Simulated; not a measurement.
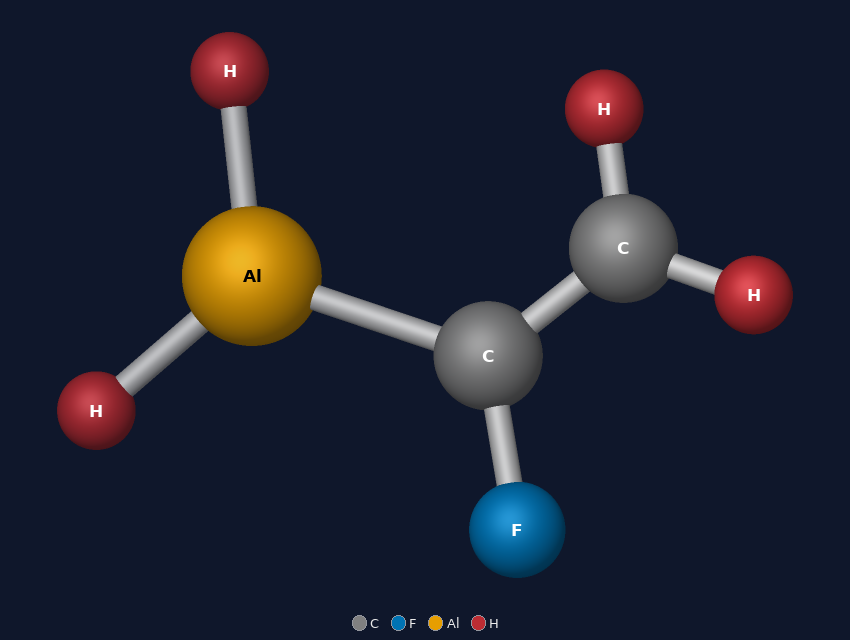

The geometry was computed by an optimisation with PBE0-D4/def2-TZVP. No frequency run is at hand to confirm it as a minimum. Method: RKS PBE0-D4/def2-TZVPP.

Q: Give the HOMO energy (Kohn–Sham orbital) at this level.

A: −7.81 eV.

Q: What is the HOMO–LUMO gap?

A: 5.91 eV.

Q: Give the dispersion correction at this level.

A: −10.4 kJ/mol.

Run time: the PBE0-D4/def2-TZVPP run behind this (8 atoms in its input) needed 2.6 s of wall time on 2 threads of Arm Neoverse V1. The host was shared with other jobs. The program was a development build.
